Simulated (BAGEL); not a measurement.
# UHF/STO-3G (density fitting with qzvpp-jkfit) run of CH4N2OSi+ (SMILES N#C[SiH]([NH2+])O)

Aim: the vertical ionisation energy of CH4N2OSi+ at UHF/STO-3G (density fitting with qzvpp-jkfit), from 2 runs. 

The results are computed with BAGEL 1.2.2.

4 further runs of the same task are left out: 3 that didn't finish, 1 set aside as unsound or not needed.

## Step 1: The molecule

The species is CH4N2OSi+ (9 atoms), meant as a doublet with charge +1. SMILES: `N#C[SiH]([NH2+])O`. The shape is that of a GFN2-xTB optimisation. This is one conformer, not always the lowest.

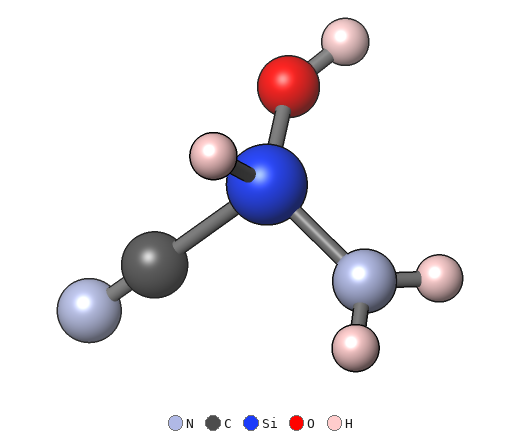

The structure, seen from a chosen angle (nitrogen light blue, carbon dark grey, silicon blue, oxygen red, hydrogen pink).

## Step 2: A single-point energy at UHF/STO-3G (density fitting with qzvpp-jkfit)

Input file input.json:

```json
{ "bagel" : [

{
  "title" : "molecule",
  "basis" : "sto-3g",
  "df_basis" : "qzvpp-jkfit",
  "angstrom" : true,
  "geometry" : [
    { "atom" : "N", "xyz" : [       2.444090,      -0.683670,       1.342930 ] },
    { "atom" : "C", "xyz" : [       1.562720,      -0.247900,       0.782400 ] },
    { "atom" : "Si", "xyz" : [       0.035400,       0.504100,      -0.129650 ] },
    { "atom" : "N", "xyz" : [      -0.605100,      -0.868720,      -0.921920 ] },
    { "atom" : "O", "xyz" : [      -0.789340,       1.168750,       1.035220 ] },
    { "atom" : "H", "xyz" : [       0.673760,       1.447420,      -1.045590 ] },
    { "atom" : "H", "xyz" : [      -0.118680,      -1.377350,      -1.648240 ] },
    { "atom" : "H", "xyz" : [      -1.518310,      -1.268530,      -0.746060 ] },
    { "atom" : "H", "xyz" : [      -1.684540,       1.325910,       1.330900 ] }
  ]
},

{ "title" : "uhf", "charge" : 1, "nopen" : 1 },

{ "title" : "print", "file" : "orbitals.molden", "orbitals" : true }

]}
```

Command:

```sh
BAGEL_NUM_THREADS=1 BAGEL input.json > input.out
```

Output:

```text
* using 1 threads per process

  ===============================================================
  ===============================================================

  *** Geometry ***

  { "atom" : "N", "xyz" : [      4.618661,     -1.291949,      2.537770 ] },
  { "atom" : "C", "xyz" : [      2.953113,     -0.468463,      1.478522 ] },
  { "atom" : "Si", "xyz" : [      0.066896,      0.952611,     -0.245003 ] },
  { "atom" : "N", "xyz" : [     -1.143473,     -1.641643,     -1.742176 ] },
  { "atom" : "O", "xyz" : [     -1.491636,      2.208617,      1.956282 ] },
  { "atom" : "H", "xyz" : [      1.273222,      2.735227,     -1.975879 ] },
  { "atom" : "H", "xyz" : [     -0.224273,     -2.602814,     -3.114722 ] },
  { "atom" : "H", "xyz" : [     -2.869190,     -2.397174,     -1.409849 ] },
  { "atom" : "H", "xyz" : [     -3.183319,      2.505607,      2.515037 ] },

  Number of auxiliary basis functions:      506

  Since a DF basis is specified, we compute 2- and 3-index integrals:
    o Being stored without compression. Storage requirement is 0.004 GB

  Number of basis functions:       33
  Number of electrons      :       46

    * METHOD: MOLECULE                             0.18

  *** Open-shell HF ***

  === Nuclear Repulsion ===
   211.1172630590

      * DIIS with orbital gradients will be used.

  === UHF iteration (sto-3g) ===
      0       -506.21654632          0.05078743           0.05
      1       -506.29432953          0.04343520           0.05
      2       -506.32701321          0.04047121           0.05
      3       -506.41623356          0.00307869           0.05
      4       -506.41879781          0.00128845           0.05
      5       -506.41949881          0.00032974           0.05
      6       -506.41957746          0.00010401           0.05
      7       -506.41959679          0.00003602           0.05
      8       -506.41960705          0.00001392           0.05
      9       -506.41961218          0.00000713           0.05
     10       -506.41961559          0.00000499           0.05
     11       -506.41962111          0.00000385           0.05
     12       -506.41962531          0.00000359           0.05
     13       -506.41963055          0.00000346           0.05
     14       -506.41963821          0.00000326           0.05
     15       -506.41965189          0.00000281           0.05
     16       -506.41967285          0.00000220           0.05
     17       -506.41967427          0.00000170           0.05
     18       -506.41967839          0.00000153           0.05
     19       -506.41967870          0.00000034           0.05
     20       -506.41967871          0.00000029           0.04
     21       -506.41967871          0.00000013           0.04
     22       -506.41967871          0.00000004           0.04
     23       -506.41967871          0.00000003           0.04
     24       -506.41967871          0.00000001           0.04
     25       -506.41967871          0.00000001           0.04
    * SCF iteration converged.

    * S^2 (UHF) is 0.7727

    * Permanent dipole moment:
           (    3.072449,     0.842423,     2.623172) a.u.

    * METHOD: UHF                                  1.33

    * METHOD: PRINT                                0.00

  ===============================================================
```

It took 1.7 s on 1 thread of Arm Neoverse V2, shared host.

## Step 3: Singlet [CH4N2OSi]2+, same level

Input file job.json:

```json
{ "bagel": [

{
  "title": "molecule",
  "basis": "sto-3g",
  "df_basis": "qzvpp-jkfit",
  "angstrom": true,
  "geometry": [
    { "atom": "N", "xyz": [       2.444090,      -0.683670,       1.342930 ] },
    { "atom": "C", "xyz": [       1.562720,      -0.247900,       0.782400 ] },
    { "atom": "Si", "xyz": [       0.035400,       0.504100,      -0.129650 ] },
    { "atom": "N", "xyz": [      -0.605100,      -0.868720,      -0.921920 ] },
    { "atom": "O", "xyz": [      -0.789340,       1.168750,       1.035220 ] },
    { "atom": "H", "xyz": [       0.673760,       1.447420,      -1.045590 ] },
    { "atom": "H", "xyz": [      -0.118680,      -1.377350,      -1.648240 ] },
    { "atom": "H", "xyz": [      -1.518310,      -1.268530,      -0.746060 ] },
    { "atom": "H", "xyz": [      -1.684540,       1.325910,       1.330900 ] }
  ]
},

{ "title": "hf", "charge": 2 },

{ "title": "print", "file": "orbitals.molden", "orbitals": true }

]}
```

Command:

```sh
BAGEL_NUM_THREADS=1 BAGEL job.json > job.out
```

Output:

```text
* using 1 threads per process

  ===============================================================
  ===============================================================

  *** Geometry ***

  { "atom" : "N", "xyz" : [      4.618661,     -1.291949,      2.537770 ] },
  { "atom" : "C", "xyz" : [      2.953113,     -0.468463,      1.478522 ] },
  { "atom" : "Si", "xyz" : [      0.066896,      0.952611,     -0.245003 ] },
  { "atom" : "N", "xyz" : [     -1.143473,     -1.641643,     -1.742176 ] },
  { "atom" : "O", "xyz" : [     -1.491636,      2.208617,      1.956282 ] },
  { "atom" : "H", "xyz" : [      1.273222,      2.735227,     -1.975879 ] },
  { "atom" : "H", "xyz" : [     -0.224273,     -2.602814,     -3.114722 ] },
  { "atom" : "H", "xyz" : [     -2.869190,     -2.397174,     -1.409849 ] },
  { "atom" : "H", "xyz" : [     -3.183319,      2.505607,      2.515037 ] },

  Number of auxiliary basis functions:      506

  Since a DF basis is specified, we compute 2- and 3-index integrals:
    o Being stored without compression. Storage requirement is 0.004 GB

  Number of basis functions:       33
  Number of electrons      :       46

    * METHOD: MOLECULE                             0.18

  *** RHF ***

  === Nuclear Repulsion ===
   211.1172630590

      * DIIS with orbital gradients will be used.

  === RHF iteration (sto-3g) ===
      0       -505.31407885          0.03624370           0.02
      1       -504.25804844          0.06880820           0.02
      2       -505.65720582          0.01579312           0.02
      3       -505.69090504          0.00964581           0.02
      4       -505.71921046          0.00248497           0.02
      5       -505.72183953          0.00118096           0.02
      6       -505.72290061          0.00077049           0.03
      7       -505.72347739          0.00037383           0.02
      8       -505.72362626          0.00018038           0.02
      9       -505.72365677          0.00012750           0.02
     10       -505.72367714          0.00004377           0.02
     11       -505.72368150          0.00002787           0.02
     12       -505.72368446          0.00001839           0.02
     13       -505.72368574          0.00001129           0.02
     14       -505.72368622          0.00000512           0.02
     15       -505.72368628          0.00000409           0.02
     16       -505.72368630          0.00000209           0.02
     17       -505.72368631          0.00000124           0.02
     18       -505.72368631          0.00000076           0.02
     19       -505.72368631          0.00000046           0.02
     20       -505.72368631          0.00000032           0.02
     21       -505.72368631          0.00000024           0.02
     22       -505.72368631          0.00000018           0.02
     23       -505.72368631          0.00000013           0.02
     24       -505.72368631          0.00000007           0.02
     25       -505.72368631          0.00000003           0.02
     26       -505.72368631          0.00000002           0.02
     27       -505.72368631          0.00000001           0.02
     28       -505.72368631          0.00000001           0.02
    * SCF iteration converged.

    * Permanent dipole moment:
           (    2.503279,     0.447229,     2.556542) a.u.

    * METHOD: HF                                   0.79

    * METHOD: PRINT                                0.00

  ===============================================================
```

Run time: 1.1 s. Hardware: 1 thread of Arm Neoverse V2, shared host.

## Step 4: Summary of results

Level: UHF/STO-3G (density fitting with qzvpp-jkfit).

```
                                            quantity          value
                     doublet CH4N2OSi+: total energy  -506.41968 Eh
                             doublet CH4N2OSi+: ⟨S²⟩          0.773
                  singlet [CH4N2OSi]2+: total energy  -505.72369 Eh
                   singlet [CH4N2OSi]2+: HOMO energy      -22.28 eV
                   singlet [CH4N2OSi]2+: LUMO energy      -16.38 eV
                 singlet [CH4N2OSi]2+: HOMO–LUMO gap        5.90 eV
vertical ionisation energy (to the singlet dication)      18.939 eV
```

**Reading.** Removing an electron at fixed nuclei costs 18.94 eV (437 kcal/mol). Only the singlet of the ionised species was computed; a triplet could lie lower. In a minimal basis such a difference can be off by several eV, whatever the method.
